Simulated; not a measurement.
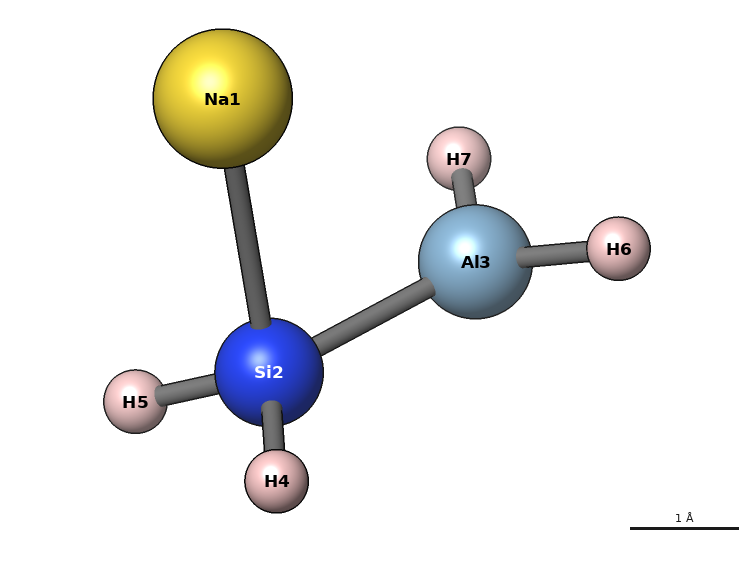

The atoms are numbered. The geometry was computed by an optimisation with PBE-D4/def2-SVP. No frequency run is at hand to confirm it as a minimum.

Give these bond angles: Na1–Si2–Al3, Na1–Si2–H4, Al3–Si2–H4, H4–Si2–H5, Si2–Al3–H6, H6–Al3–H7.

| angle | degrees |
| --- | --- |
| Na1–Si2–Al3 | 84.4 |
| Na1–Si2–H4 | 105.9 |
| Al3–Si2–H4 | 122.5 |
| H4–Si2–H5 | 108.8 |
| Si2–Al3–H6 | 119.2 |
| H6–Al3–H7 | 119.0 |

The run behind this (7 atoms in its input) took 7.5 s (wall time) on 2 threads of Arm Neoverse V2. The host was shared with other jobs. The program was a development build.
